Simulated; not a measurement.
# interstitial Na in Ti: molecular dynamics, part 2 of 3

The plan is to see whether the interstitial stays in its void or moves on. The start is relaxed first. Runs: 300 steps of 2 fs under a Nosé-Hoover thermostat at 1500 K; 300 steps of 2 fs at constant energy, with velocities drawn for 2100 K. The host cell (hcp) has 12 atoms; the extra atom is the last.

DFT PBEsol, plane waves, PAW, scalar-relativistic, no spin polarisation.

**6. What the atoms did**

One step in 12; energies are changes from step 0; msd is the mean square displacement from the start, the centre of mass held:

| time (fs) | T (K) | potential energy change (meV/atom) | conserved energy change (meV/atom) | msd Na (Å²) | msd Ti (Å²) |
| --- | --- | --- | --- | --- | --- |
| 0.0 | 1500 | 0.0 | 0.00 | 0.000 | 0.000 |
| 24.0 | 540 | 115.0 | 0.26 | 0.021 | 0.031 |
| 48.0 | 390 | 133.6 | 0.23 | 0.069 | 0.051 |
| 72.0 | 1010 | 63.0 | 0.11 | 0.058 | 0.041 |
| 96.0 | 684 | 107.6 | 0.23 | 0.041 | 0.050 |
| 120.0 | 767 | 103.0 | 0.19 | 0.136 | 0.053 |
| 144.0 | 987 | 85.6 | 0.18 | 0.179 | 0.055 |
| 168.0 | 899 | 105.7 | 0.22 | 0.197 | 0.079 |
| 192.0 | 955 | 108.8 | 0.20 | 0.277 | 0.115 |
| 216.0 | 886 | 125.9 | 0.25 | 0.414 | 0.152 |
| 240.0 | 1132 | 105.1 | 0.22 | 0.378 | 0.175 |
| 264.0 | 1104 | 117.0 | 0.23 | 0.297 | 0.201 |
| 288.0 | 909 | 146.0 | 0.29 | 0.276 | 0.232 |
| 312.0 | 1198 | 117.4 | 0.22 | 0.365 | 0.257 |
| 336.0 | 1046 | 141.4 | 0.26 | 0.422 | 0.307 |
| 360.0 | 863 | 168.1 | 0.29 | 0.297 | 0.375 |
| 384.0 | 895 | 169.4 | 0.27 | 0.207 | 0.422 |
| 408.0 | 982 | 165.1 | 0.29 | 0.327 | 0.429 |
| 432.0 | 1041 | 165.5 | 0.25 | 0.545 | 0.412 |
| 456.0 | 934 | 185.4 | 0.33 | 0.619 | 0.404 |
| 480.0 | 1155 | 167.9 | 0.27 | 0.337 | 0.419 |
| 504.0 | 1106 | 182.7 | 0.35 | 0.199 | 0.466 |
| 528.0 | 1438 | 153.3 | 0.28 | 0.323 | 0.540 |
| 552.0 | 1345 | 174.4 | 0.32 | 0.721 | 0.637 |
| 576.0 | 1369 | 180.2 | 0.31 | 1.497 | 0.716 |
| 600.0 | 1465 | 177.1 | 0.35 | 2.145 | 0.779 |

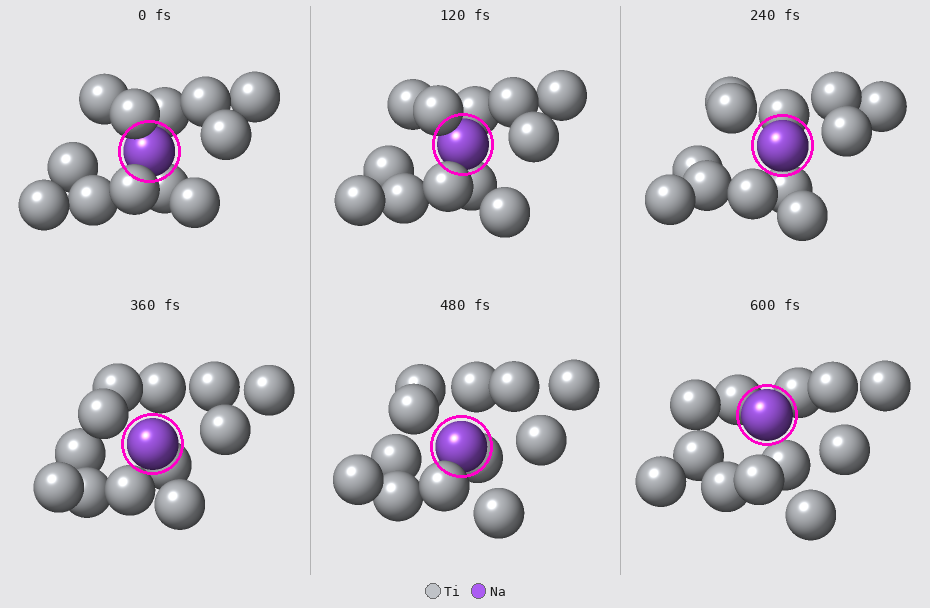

Six frames of the run, seen slightly off an axis. Each atom of the cell is drawn once, at one copy chosen for all pictures, so bonds across the cell's faces may be missing. Atoms are followed across the cell's faces.

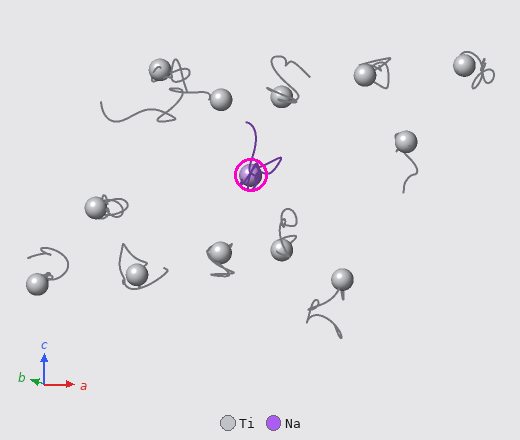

The track of every atom over the whole run, drawn from its starting place (pale balls).

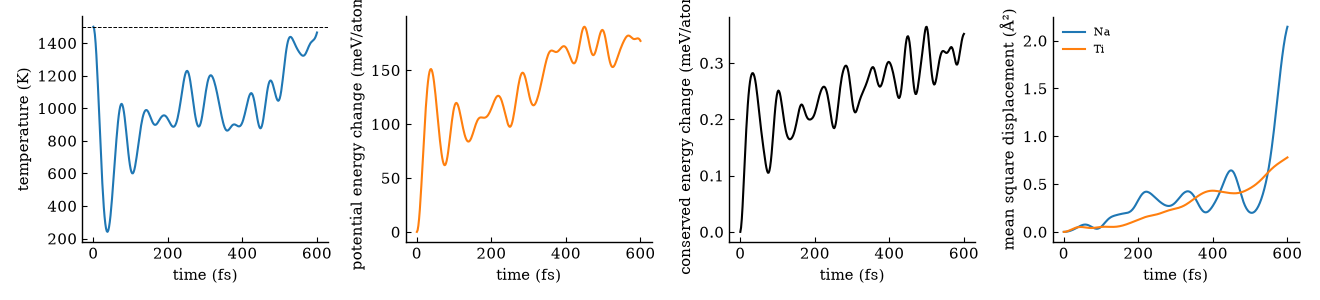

Time series of the run, each on its own scale. The dashed line is the set temperature.

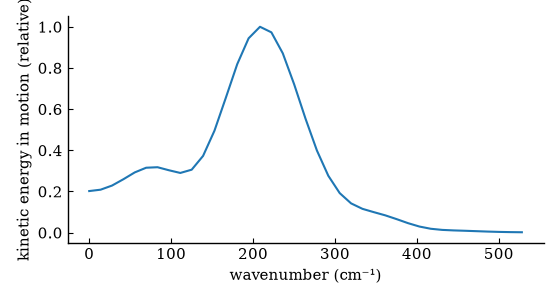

Power spectrum of the mass-weighted velocities; a run of 600 fs resolves no finer than about 110 cm⁻¹.

Maxima of the velocity power spectrum (cm⁻¹, relative height; resolution about 110 cm⁻¹): 80 (32), 210 (100).

**7. Frames from the trajectory**

Positions (Å) and forces (eV/Å):

```xyz
13
Lattice="5.900 0.000 0.000 -4.425 7.664 0.000 0.000 0.000 4.685" Properties=species:S:1:pos:R:3:forces:R:3 pbc="T T T" time_fs=76.0 T=1027 dE=0.8058
Ti   -0.227   -0.055   -0.532    0.102    0.093    0.346
Ti   -0.343    1.832    2.640    0.653   -0.184    0.332
Ti   -1.293    2.494    0.393   -0.204    0.413   -0.715
Ti   -1.611    4.229    2.501    0.579    0.349    1.177
Ti   -2.632    5.175    0.390   -0.558    0.146   -0.992
Ti   -3.205    6.286    2.636    0.130   -0.134    0.442
Ti    3.174   -0.066   -0.494    0.402   -0.506    0.121
Ti    3.004    2.023    2.699   -0.241   -0.640   -0.260
Ti    1.686    2.963   -0.049   -0.375    0.285   -0.439
Ti    1.131    4.036    2.233    0.651    0.383   -0.499
Ti    0.281    5.258   -0.225   -0.670   -0.389   -0.152
Ti    0.013    6.821    1.900   -0.822    0.060   -0.103
Na    1.407    0.653    1.091    0.352    0.123    0.742
13
Lattice="5.900 0.000 0.000 -4.425 7.664 0.000 0.000 0.000 4.685" Properties=species:S:1:pos:R:3:forces:R:3 pbc="T T T" time_fs=150.0 T=963 dE=1.1814
Ti   -0.087   -0.005   -0.223   -1.193   -0.031   -0.456
Ti   -0.137    1.768    2.619   -0.678    1.149   -0.379
Ti   -1.425    2.687    0.216    0.341   -0.675    1.304
Ti   -1.607    4.391    2.845    0.844   -0.890   -1.448
Ti   -2.874    5.322    0.298    0.111   -0.728    0.474
Ti   -3.389    6.199    2.753   -0.735    1.258   -0.196
Ti    3.156   -0.187   -0.544    0.167    0.085   -0.756
Ti    3.235    1.959    2.619    0.113   -0.047   -0.509
Ti    1.530    2.786   -0.285    0.430    0.457    0.445
Ti    1.571    4.093    2.040   -1.323   -1.153    0.322
Ti    0.157    5.108   -0.158    0.575    0.510   -0.071
Ti   -0.257    6.945    1.784    0.834   -0.603    0.858
Na    1.624    0.505    1.356    0.514    0.669    0.412
13
Lattice="5.900 0.000 0.000 -4.425 7.664 0.000 0.000 0.000 4.685" Properties=species:S:1:pos:R:3:forces:R:3 pbc="T T T" time_fs=224.0 T=922 dE=1.6182
Ti   -0.435    0.167   -0.003    0.802   -0.307   -0.502
Ti   -0.055    2.008    2.602   -0.126   -1.450    0.510
Ti   -1.386    2.509    0.324    0.294    1.413    0.245
Ti   -1.338    4.419    2.416   -0.727    0.724    0.575
Ti   -2.934    5.075    0.202    0.442    0.384   -0.229
Ti   -3.883    6.462    2.773    1.621   -1.148   -0.058
Ti    2.934   -0.306   -0.740   -0.150   -0.873    0.820
Ti    3.488    2.091    2.727   -0.519   -0.064   -0.457
Ti    1.723    2.779   -0.355   -0.516   -0.571    1.127
Ti    1.333    3.867    2.071    1.531    1.703   -0.829
Ti    0.274    5.138   -0.150   -0.852   -0.060    0.072
Ti   -0.027    6.785    2.047   -1.181    0.670   -0.618
Na    2.002    0.654    1.463   -0.619   -0.422   -0.655
13
Lattice="5.900 0.000 0.000 -4.425 7.664 0.000 0.000 0.000 4.685" Properties=species:S:1:pos:R:3:forces:R:3 pbc="T T T" time_fs=300.0 T=1076 dE=1.6756
Ti   -0.535    0.078   -0.155    0.229    0.911   -0.081
Ti    0.017    1.698    2.719    0.110    1.042    0.070
Ti   -0.968    2.931    0.435   -0.626   -1.623   -0.090
Ti   -1.472    4.736    2.401    0.895   -0.959   -0.300
Ti   -2.605    4.805   -0.060   -1.205    0.241    0.478
Ti   -3.694    6.151    2.602   -1.029    1.250   -0.230
Ti    2.798   -0.622   -0.812   -0.532    1.019    0.633
Ti    3.167    2.136    2.785    0.991    0.264    0.456
Ti    1.599    2.690    0.172    0.395    0.126   -0.824
Ti    1.597    4.157    2.134   -1.382   -1.479    0.522
Ti    0.234    5.243   -0.213    0.859    0.015    0.464
Ti   -0.311    7.128    1.998    1.186   -0.608   -0.675
Na    1.721    0.373    1.272    0.108   -0.199   -0.423
13
Lattice="5.900 0.000 0.000 -4.425 7.664 0.000 0.000 0.000 4.685" Properties=species:S:1:pos:R:3:forces:R:3 pbc="T T T" time_fs=376.0 T=900 dE=2.1703
Ti   -0.520    0.392   -0.557    0.129   -1.921    0.405
Ti    0.260    1.864    2.725   -0.708   -0.674   -0.434
Ti   -1.231    2.460    0.502    0.266    1.917    0.281
Ti   -1.175    4.672    2.441   -0.728    0.775   -0.170
Ti   -2.862    4.728   -0.036    1.293    0.296   -0.098
Ti   -3.995    6.074    2.280    0.920    0.074    0.533
Ti    2.701   -0.499   -0.874    0.253   -0.244    0.153
Ti    3.465    2.164    2.920   -0.883   -0.021   -0.569
Ti    1.673    2.627    0.149   -0.085    0.274    0.718
Ti    1.220    3.883    2.688    1.136    0.387   -0.889
Ti    0.541    5.372    0.042   -1.449   -0.027   -0.147
Ti   -0.223    7.354    1.736   -0.162    0.010    0.115
Na    1.667    0.452    1.245    0.019   -0.845    0.102
13
Lattice="5.900 0.000 0.000 -4.425 7.664 0.000 0.000 0.000 4.685" Properties=species:S:1:pos:R:3:forces:R:3 pbc="T T T" time_fs=450.0 T=879 dE=2.4727
Ti   -0.417   -0.269   -0.461    0.040    0.972   -1.131
Ti   -0.017    1.872    2.563    0.924   -0.120    1.071
Ti   -1.119    2.911    0.446   -0.428   -1.591   -0.506
Ti   -1.390    4.832    2.450    0.656   -0.807    0.343
Ti   -2.570    5.003   -0.023   -1.618   -0.937    0.501
Ti   -3.741    5.984    2.366   -1.617    0.301    0.482
Ti    2.776   -0.481   -0.938    0.880    0.372   -1.531
Ti    3.231    2.106    2.917    0.331   -0.300   -0.009
Ti    1.630    2.653    0.346    0.589   -0.023   -0.287
Ti    1.469    3.822    2.702   -0.693    0.759   -0.101
Ti    0.153    5.089    0.278    1.471    0.565   -0.376
Ti   -0.105    7.753    1.468   -0.969   -0.622    0.477
Na    1.570    0.069    1.047    0.434    1.429    1.067
13
Lattice="5.900 0.000 0.000 -4.425 7.664 0.000 0.000 0.000 4.685" Properties=species:S:1:pos:R:3:forces:R:3 pbc="T T T" time_fs=524.0 T=1425 dE=1.9887
Ti    0.029   -0.116   -0.510   -0.801   -0.499    0.356
Ti    0.046    1.857    2.909    0.003    0.804   -1.694
Ti   -1.167    2.510    0.299    0.071    1.173    1.289
Ti   -1.296    4.443    2.690   -0.400    0.121   -0.555
Ti   -2.979    5.001    0.327    1.429    0.514   -0.595
Ti   -4.494    6.184    2.330    0.455   -0.210    0.456
Ti    3.215   -0.475   -1.292   -0.437   -0.692    1.282
Ti    3.115    2.148    2.855    0.556   -0.380   -0.503
Ti    1.859    2.704    0.263   -0.497   -0.612    0.418
Ti    1.473    4.049    2.656    0.256   -0.731   -0.225
Ti    0.303    5.019    0.206   -1.149    0.583   -0.200
Ti   -0.204    7.823    1.281   -0.024    0.297   -0.418
Na    1.572    0.340    1.255    0.539   -0.369    0.390
13
Lattice="5.900 0.000 0.000 -4.425 7.664 0.000 0.000 0.000 4.685" Properties=species:S:1:pos:R:3:forces:R:3 pbc="T T T" time_fs=600.0 T=1465 dE=2.3021
Ti    0.144    0.285   -0.303   -0.186   -0.196    0.359
Ti    0.185    2.062    2.367   -0.204   -0.165    0.552
Ti   -1.292    2.916    0.413   -0.882   -1.272   -0.225
Ti   -1.275    4.463    2.660    0.020   -1.020   -0.557
Ti   -2.670    5.250    0.248   -1.660   -0.349    0.240
Ti   -4.978    6.220    2.567    0.486   -0.112   -0.226
Ti    3.195   -0.931   -1.038   -0.394    2.087   -0.237
Ti    3.412    1.705    2.893    0.299    0.864    0.437
Ti    1.677    2.446    0.210    0.813    0.390   -0.295
Ti    1.822    4.054    2.421    0.066   -0.330   -0.096
Ti    0.010    4.998    0.151    2.570   -0.232    1.191
Ti   -0.341    7.948    0.995   -0.593    0.307    0.747
Na    1.595   -0.225    2.146   -0.335    0.029   -1.889
```

On run 1: Against a set 1500 K the second half averages 1127 K, going from 1076 to 1465 K over that half. The conserved energy strays from its start by at most 0.36 meV/atom, 0.3 % of the mean kinetic energy, so a step of 2 fs is short enough over this time. By the end 1 of 13 atoms (1 Ti) stand more than 1.78 Å from where they began, which a hop or a large turn of a group can both give. The interstitial Na13 strays up to 1.52 Å from where this run began and ends 1.52 Å from it (the host's drift taken out).

**8. Run 2**

300 steps of 2 fs at constant energy, with velocities drawn for 2100 K, starting from the last frame of an earlier run, with new velocities.

File input.yaml:

```yaml
accuracy: low
crystal:
  lattice:
    - [5.9, 0.0, 0.0]
    - [-4.425, 7.664325, 0.0]
    - [0.0, 0.0, 4.6846]
  atoms:
    - { symbol: Ti, position: [0.05223971, 0.03719577, -0.06466729] }
    - { symbol: Ti, position: [0.23311305, 0.26904478, 0.50529162] }
    - { symbol: Ti, position: [0.06629596, 0.38041136, 0.08806475] }
    - { symbol: Ti, position: [0.22057736, 0.58233374, 0.56789947] }
    - { symbol: Ti, position: [0.06124298, 0.68505399, 0.05299009] }
    - { symbol: Ti, position: [-0.23499732, 0.81153971, 0.5479185] }
    - { symbol: Ti, position: [0.45043584, -0.1214378, -0.22149488] }
    - { symbol: Ti, position: [0.74515599, 0.2224521, 0.61762087] }
    - { symbol: Ti, position: [0.52364899, 0.31914942, 0.04487434] }
    - { symbol: Ti, position: [0.70544227, 0.52892817, 0.51690225] }
    - { symbol: Ti, position: [0.49070989, 0.65206116, 0.03220437] }
    - { symbol: Ti, position: [0.72002634, 1.03703708, 0.21246541] }
    - { symbol: Na, position: [0.2483288, -0.02940404, 0.45804776] }
basis:
  ecutwfc: 420.0
kpoints:
  mp_grid: { grid: [2, 2, 2] }
hamiltonian:
  xc: pbesol
scf:
  occupations: { method: fermi_dirac, width: 0.1 }
  lower_state_search: "off"
md:
  timestep: 2
  n_steps: 300
  ensemble: nve
  temperature: 2100.0
  initial_velocities: maxwell_boltzmann
  seed: 258819
```

On the command line:

```bash
dft run input.yaml --threads 1 --pin off --max-ram 3072MiB --backend cpu --events-out ev --progress --plain --runs-dir out
```

The log of the run, cut to the lines that bear on the results:

```text
Warning: md: disabling space-group detection — thermal motion breaks the input geometry's symmetry, so no spatial operation reduces the k-mesh or symmetrises the density; time reversal is kept, so that k and −k are solved as one point where they differ and the mesh holds both, and exact [...]
Warning: RAYON_NUM_THREADS=1 ignored (pool sized by the plan → 1); use --threads N
[...]
Pseudopotentials: kind: paw
Pseudopotential: Ti, paw, valence charge 12, recommended cutoff 420 eV (normal), Ti.paw
Pseudopotential: Na, paw, valence charge 9, recommended cutoff 420 eV (normal), Na.paw
[...]
md step    27: t =    54.00 fs  T =  1766.7 K  F+E_penalty+E_count = -31155.48014877 eV  E_kin = 2.740393 eV  conserved = -31152.73975564 eV  (4 SCF iters)
[...]
md step    36: t =    72.00 fs  T =  1976.4 K  F+E_penalty+E_count = -31155.80536471 eV  E_kin = 3.065654 eV  conserved = -31152.73971092 eV  (3 SCF iters)
md step    37: t =    74.00 fs  T =  1981.8 K  F+E_penalty+E_count = -31155.81366967 eV  E_kin = 3.073989 eV  conserved = -31152.73968025 eV  (4 SCF iters)
md step    38: t =    76.00 fs  T =  1984.1 K  F+E_penalty+E_count = -31155.81727928 eV  E_kin = 3.077630 eV  conserved = -31152.73964911 eV  (4 SCF iters)
```

**9. The output, continued: dynamics from the last frame of the run before**

Output, continued, cut to the lines that bear on the results:

```text
md step    39: t =    78.00 fs  T =  1983.7 K  F+E_penalty+E_count = -31155.81662795 eV  E_kin = 3.077012 eV  conserved = -31152.73961571 eV  (4 SCF iters)
[...]
md step    59: t =   118.00 fs  T =  1492.6 K  F+E_penalty+E_count = -31155.05413223 eV  E_kin = 2.315212 eV  conserved = -31152.73892070 eV  (4 SCF iters)
[...]
  atom   4  Ti     0.80656772    -0.11273706     0.05410961
  atom   5  Ti     1.33721148    -0.24604826     0.19570663
  atom   6  Ti     0.20467409     0.68061605    -3.59714746
  atom   7  Ti    -1.09670504    -0.86836475     0.57783112
  atom   8  Ti    -0.70083349    -0.68776068    -1.67189042
[...]
--- MD trajectory: 300 steps, t = 0.0 → 600.0 fs ---
  final state: T = 1510.6 K   F+E_penalty+E_count = -31155.08096418 eV   E_kin = 2.343052 eV
  conserved energy: peak-to-peak 4.269e-3 eV (3.284e-4 eV/atom) over 600.0 fs
```

It took 9.3 min on 1 thread of AMD EPYC 9R45 (Zen 5), shared host; peak memory 0.73 GiB.

**10. Frames and traces**

One step in 12; energies are changes from step 0; msd is the mean square displacement from the start, the centre of mass held:

| time (fs) | T (K) | potential energy change (meV/atom) | total energy change (meV/atom) | msd Na (Å²) | msd Ti (Å²) |
| --- | --- | --- | --- | --- | --- |
| 0.0 | 2100 | 0.0 | 0.00 | 0.000 | 0.000 |
| 24.0 | 1670 | 51.4 | 0.05 | 0.197 | 0.049 |
| 48.0 | 1636 | 55.3 | 0.02 | 0.610 | 0.130 |
| 72.0 | 1976 | 14.8 | 0.00 | 0.876 | 0.204 |
| 96.0 | 1868 | 27.7 | -0.01 | 0.962 | 0.276 |
| 120.0 | 1474 | 74.8 | 0.07 | 0.998 | 0.309 |
| 144.0 | 1533 | 67.7 | 0.03 | 0.908 | 0.304 |
| 168.0 | 1661 | 52.3 | 0.02 | 0.601 | 0.327 |
| 192.0 | 1457 | 76.8 | 0.10 | 0.468 | 0.370 |
| 216.0 | 1719 | 45.5 | 0.02 | 1.018 | 0.387 |
| 240.0 | 2002 | 11.7 | -0.03 | 1.616 | 0.394 |
| 264.0 | 1540 | 67.0 | 0.10 | 1.044 | 0.467 |
| 288.0 | 1602 | 59.5 | 0.06 | 0.625 | 0.546 |
| 312.0 | 1989 | 13.3 | 0.00 | 0.728 | 0.622 |
| 336.0 | 1908 | 22.8 | -0.07 | 1.184 | 0.715 |
| 360.0 | 1103 | 119.2 | 0.19 | 1.351 | 0.777 |
| 384.0 | 1804 | 35.2 | -0.07 | 0.686 | 0.765 |
| 408.0 | 1556 | 65.0 | 0.10 | 0.355 | 0.731 |
| 432.0 | 1978 | 14.6 | 0.01 | 0.452 | 0.701 |
| 456.0 | 2246 | -17.5 | -0.05 | 0.952 | 0.716 |
| 480.0 | 1483 | 73.7 | 0.13 | 1.186 | 0.800 |
| 504.0 | 1877 | 26.5 | -0.10 | 1.307 | 0.850 |
| 528.0 | 1560 | 64.5 | 0.13 | 1.350 | 0.869 |
| 552.0 | 2129 | -3.6 | -0.08 | 0.701 | 0.891 |
| 576.0 | 1881 | 26.1 | -0.05 | 0.395 | 0.955 |
| 600.0 | 1511 | 70.5 | 0.14 | 0.700 | 1.025 |

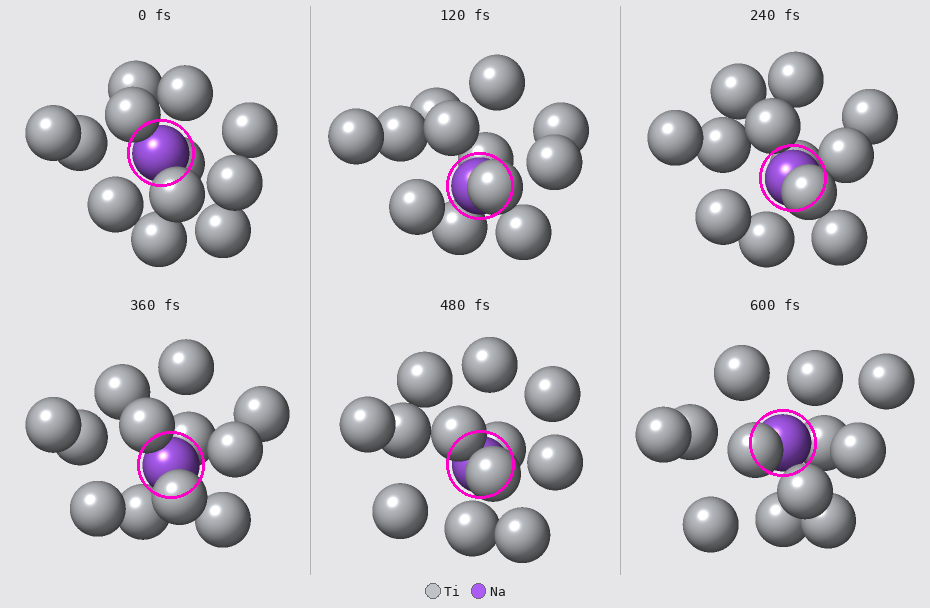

The system at six times, viewed from a free direction. Each atom of the cell is drawn once, at one copy chosen for all pictures, so bonds across the cell's faces may be missing. Atoms are followed across the cell's faces.

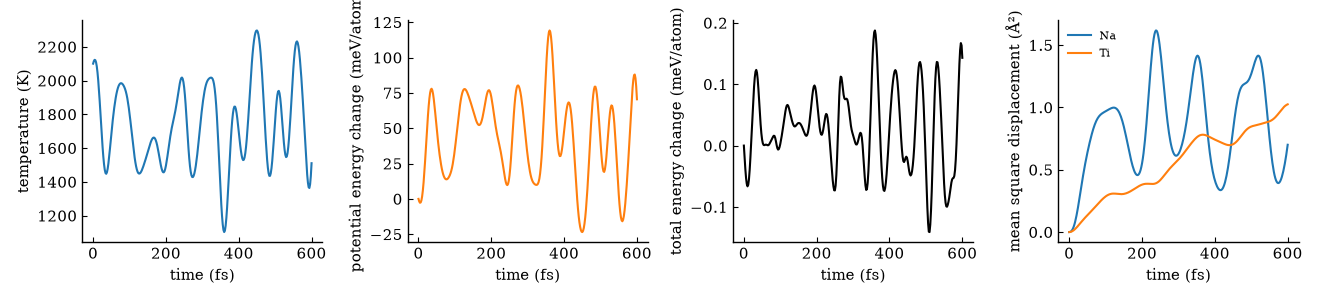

Traces against time; each panel has its own scale.

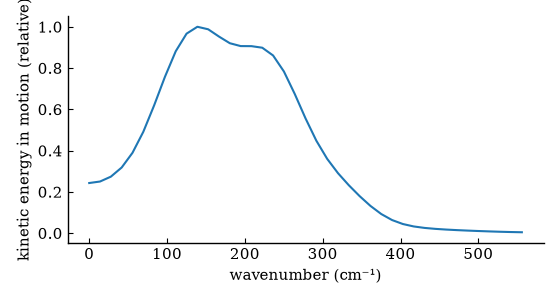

Power spectrum of the mass-weighted velocities; a run of 600 fs resolves no finer than about 110 cm⁻¹.

Maxima of the velocity power spectrum (cm⁻¹, relative height; resolution about 110 cm⁻¹): 140 (100).

(Part 2 of 3 ends here.)
